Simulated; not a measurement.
```xyz
11

Si   -0.2630    0.6129    1.5627
O    -0.4003    0.2507   -1.0118
C     0.3031   -0.8838   -1.4824
H    -1.0424   -0.6277    1.3797
H    -0.9178    1.8251    1.0291
Cl   -0.1840    0.9072    3.6219
H    -0.0755    1.0319   -1.4665
H     1.1514    0.4792    1.1489
H     1.3760   -0.8158   -1.2725
H    -0.0995   -1.7470   -0.9529
H     0.1520   -1.0325   -2.5560
```

The product side of a reaction path; geometry: PBE0-D4/def2-TZVP.

All numbers below come from RKS PBE0-D4/def2-TZVPP.

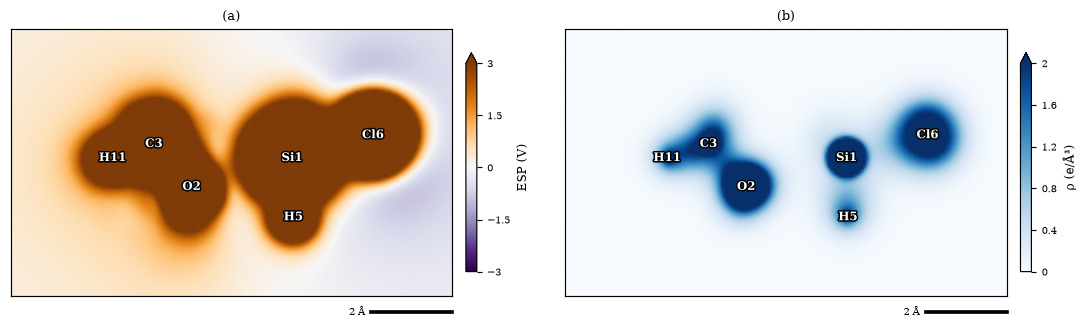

ClH$_{3}$Si···CH$_{4}$O. (a) molecular electrostatic potential; (b) total electron density on the plane of atoms H5, Si1 and Cl6.

> Describe what can be read from this map.

Atoms in the plane: Si, O, C, H and Cl. Si1···O2 (2.60 Å): the density falls to about 0.14 e/Å³ on the way. C–O (1.42 Å): ρ at the midpoint is about 2 e/Å³, with its minimum of 1.7 e/Å³ about 0.5 Å from C. Si–Cl (2.08 Å): ρ is about 0.86 e/Å³ halfway. C–H (1.09 Å): ρ at the midpoint is about 2.1 e/Å³. Si–H (1.48 Å): ρ at the midpoint is about 0.84 e/Å³. Outside the dense part of the complex the potential is most negative (−0.9 V) near Cl6.

Cost: the PBE0-D4/def2-TZVPP run behind this (11 atoms in its input) took 7.5 s of wall time on 4 threads of Intel Xeon at 2.5 GHz. The command was `dft run in.yaml --threads 4 --pin off --events-out ev --progress --plain --max-ram 9574MiB`. The host was shared, so the time is rough. The program was a development build.
